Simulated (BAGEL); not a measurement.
# ROHF/cc-pVDZ (density fitting with qzvpp-jkfit) run of C4H3S (SMILES [H]/[C]=C\C=C=S)

What is the vertical doublet–quartet gap of C4H3S at ROHF/cc-pVDZ (density fitting with qzvpp-jkfit)? 

The results are computed with BAGEL 1.2.2.

3 further runs of the same task are left out: 2 that didn't finish, 1 set aside as unsound or not needed.

## 1. Starting point

C4H3S: 8 atoms, total charge 0, spin state doublet. As SMILES, `[H]/[C]=C\C=C=S`. The shape is that of a GFN2-xTB optimisation. This is one conformer, not always the lowest.

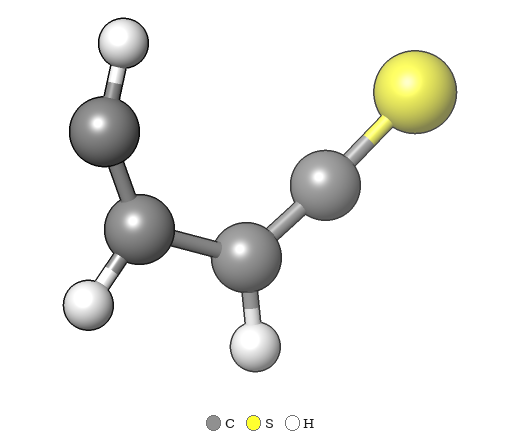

The structure, seen from a chosen angle (carbon grey, sulfur yellow, hydrogen white).

## 2. The energy at ROHF/cc-pVDZ (density fitting with qzvpp-jkfit)

File input.json:

```json
{ "bagel" : [

{
  "title" : "molecule",
  "basis" : "cc-pvdz.json",
  "df_basis" : "qzvpp-jkfit",
  "angstrom" : true,
  "geometry" : [
    { "atom" : "C", "xyz" : [   -0.037140,    0.471780,    1.633150 ] },
    { "atom" : "C", "xyz" : [    0.338360,   -0.460830,    0.827410 ] },
    { "atom" : "C", "xyz" : [    0.187860,   -0.534380,   -0.653700 ] },
    { "atom" : "C", "xyz" : [   -0.361080,    0.370280,   -1.407970 ] },
    { "atom" : "S", "xyz" : [   -1.040350,    1.511710,   -2.225090 ] },
    { "atom" : "H", "xyz" : [   -0.512520,    1.417600,    1.707890 ] },
    { "atom" : "H", "xyz" : [    0.837920,   -1.342120,    1.212190 ] },
    { "atom" : "H", "xyz" : [    0.586960,   -1.434050,   -1.093880 ] }
  ]
},
{ "title" : "rohf", "nopen" : 1 },
{ "title" : "print", "file" : "orbitals.molden", "orbitals" : true }

]}
```

The basis set cc-pVDZ is read from a file made from the Basis Set Exchange's data (not shown).

Started as:

```
$ BAGEL_NUM_THREADS=1 BAGEL input.json > input.out
```

Log:

```text
* using 1 threads per process

  ===============================================================
  ===============================================================

  *** Geometry ***

  { "atom" : "C", "xyz" : [     -0.070184,      0.891535,      3.086206 ] },
  { "atom" : "C", "xyz" : [      0.639408,     -0.870842,      1.563578 ] },
  { "atom" : "C", "xyz" : [      0.355004,     -1.009832,     -1.235314 ] },
  { "atom" : "C", "xyz" : [     -0.682342,      0.699728,     -2.660678 ] },
  { "atom" : "S", "xyz" : [     -1.965977,      2.856718,     -4.204811 ] },
  { "atom" : "H", "xyz" : [     -0.968522,      2.678876,      3.227444 ] },
  { "atom" : "H", "xyz" : [      1.583439,     -2.536239,      2.290707 ] },
  { "atom" : "H", "xyz" : [      1.109194,     -2.709962,     -2.067134 ] },

  Number of auxiliary basis functions:      482

  Since a DF basis is specified, we compute 2- and 3-index integrals:
    o Being stored without compression. Storage requirement is 0.031 GB

  Number of basis functions:       89
  Number of electrons      :       43

    * METHOD: MOLECULE                             0.24

  *** Open-shell HF ***

  === Nuclear Repulsion ===
   166.4347319301

      * DIIS with orbital gradients will be used.

  === ROHF iteration (cc-pvdz.json) ===
      0       -550.46375384          0.02487415           0.11
      1       -550.57476836          0.01380615           0.11
      2       -550.59868589          0.00868470           0.11
      3       -550.61173115          0.00220924           0.11
      4       -550.61323084          0.00091477           0.11
      5       -550.61361155          0.00032656           0.11
      6       -550.61369233          0.00016825           0.11
      7       -550.61371768          0.00006966           0.11
      8       -550.61372272          0.00001907           0.11
      9       -550.61372705          0.00001155           0.11
     10       -550.61372613          0.00000426           0.12
     11       -550.61372667          0.00000151           0.12
     12       -550.61372657          0.00000085           0.11
     13       -550.61372659          0.00000035           0.11
     14       -550.61372658          0.00000015           0.12
     15       -550.61372658          0.00000005           0.12
     16       -550.61372658          0.00000003           0.12
     17       -550.61372658          0.00000002           0.12
     18       -550.61372658          0.00000001           0.12
     19       -550.61372658          0.00000001           0.11
    * SCF iteration converged.

    * S^2 (ROHF) is 0.7500

    * Permanent dipole moment:
           (   -0.191233,     0.343963,    -0.146027) a.u.

    * METHOD: ROHF                                 2.45

    * METHOD: PRINT                                0.01

  ===============================================================
```

Wall time 2.9 s (1 thread of INTEL XEON PLATINUM 8581C at 2.10GHz (Emerald Rapids), shared host); peak memory 0.12 GiB.

## 3. The quartet, same level

File input.json:

```json
{ "bagel": [

{
  "title": "molecule",
  "basis": "cc-pvdz.json",
  "df_basis": "qzvpp-jkfit",
  "angstrom": true,
  "geometry": [
    { "atom": "C", "xyz": [      -0.037140,       0.471780,       1.633150 ] },
    { "atom": "C", "xyz": [       0.338360,      -0.460830,       0.827410 ] },
    { "atom": "C", "xyz": [       0.187860,      -0.534380,      -0.653700 ] },
    { "atom": "C", "xyz": [      -0.361080,       0.370280,      -1.407970 ] },
    { "atom": "S", "xyz": [      -1.040350,       1.511710,      -2.225090 ] },
    { "atom": "H", "xyz": [      -0.512520,       1.417600,       1.707890 ] },
    { "atom": "H", "xyz": [       0.837920,      -1.342120,       1.212190 ] },
    { "atom": "H", "xyz": [       0.586960,      -1.434050,      -1.093880 ] }
  ]
},

{ "title": "rohf", "nopen": 3 },

{ "title": "print", "file": "orbitals.molden", "orbitals": true }

]}
```

The basis set cc-pVDZ is read from a file made from the Basis Set Exchange's data (not shown).

Started as:

```
$ BAGEL_NUM_THREADS=1 BAGEL input.json > input.out
```

Log:

```text
* using 1 threads per process

  ===============================================================
  ===============================================================

  *** Geometry ***

  { "atom" : "C", "xyz" : [     -0.070184,      0.891535,      3.086206 ] },
  { "atom" : "C", "xyz" : [      0.639408,     -0.870842,      1.563578 ] },
  { "atom" : "C", "xyz" : [      0.355004,     -1.009832,     -1.235314 ] },
  { "atom" : "C", "xyz" : [     -0.682342,      0.699728,     -2.660678 ] },
  { "atom" : "S", "xyz" : [     -1.965977,      2.856718,     -4.204811 ] },
  { "atom" : "H", "xyz" : [     -0.968522,      2.678876,      3.227444 ] },
  { "atom" : "H", "xyz" : [      1.583439,     -2.536239,      2.290707 ] },
  { "atom" : "H", "xyz" : [      1.109194,     -2.709962,     -2.067134 ] },

  Number of auxiliary basis functions:      482

  Since a DF basis is specified, we compute 2- and 3-index integrals:
    o Being stored without compression. Storage requirement is 0.031 GB

  Number of basis functions:       89
  Number of electrons      :       43

    * METHOD: MOLECULE                             0.24

  *** Open-shell HF ***

  === Nuclear Repulsion ===
   166.4347319301

      * DIIS with orbital gradients will be used.

  === ROHF iteration (cc-pvdz.json) ===
      0       -550.41569974          0.02193835           0.12
      1       -550.51127272          0.01223311           0.11
      2       -550.53076535          0.00883063           0.11
      3       -550.54624373          0.00211522           0.11
      4       -550.54809296          0.00087603           0.11
      5       -550.54872042          0.00044216           0.11
      6       -550.54897220          0.00020503           0.11
      7       -550.54913973          0.00014407           0.11
      8       -550.54921159          0.00009185           0.11
      9       -550.54922003          0.00005634           0.11
     10       -550.54926168          0.00003952           0.12
     11       -550.54927237          0.00002539           0.11
     12       -550.54928242          0.00001340           0.11
     13       -550.54928497          0.00000702           0.11
     14       -550.54929161          0.00000428           0.11
     15       -550.54928952          0.00000230           0.12
     16       -550.54928974          0.00000116           0.12
     17       -550.54929002          0.00000068           0.12
     18       -550.54929010          0.00000030           0.12
     19       -550.54929025          0.00000024           0.11
     20       -550.54929025          0.00000016           0.12
     21       -550.54929025          0.00000008           0.12
     22       -550.54929030          0.00000004           0.11
     23       -550.54929030          0.00000003           0.12
     24       -550.54929031          0.00000002           0.12
     25       -550.54929030          0.00000001           0.11
    * SCF iteration converged.

    * S^2 (ROHF) is 3.7500

    * Permanent dipole moment:
           (   -0.377193,     0.562158,    -0.761603) a.u.

    * METHOD: ROHF                                 3.13

    * METHOD: PRINT                                0.01

  ===============================================================
```

Wall time 3.6 s (1 thread of INTEL XEON PLATINUM 8581C at 2.10GHz (Emerald Rapids), shared host); peak memory 0.12 GiB.

## 4. Summary of results

Level: ROHF/cc-pVDZ (density fitting with qzvpp-jkfit).

| quantity | value |
| --- | --- |
| doublet: total energy | -550.61373 Eh |
| doublet: dipole moment | 1.07 D |
| doublet: ⟨S²⟩ | 0.750 |
| quartet: total energy | -550.54929 Eh |
| quartet: dipole moment | 2.59 D |
| quartet: ⟨S²⟩ | 3.750 |
| vertical energy of the quartet above the doublet | 1.753 eV |

**Reading.** At this shape the quartet lies 1.75 eV (169 kJ/mol) above the doublet.
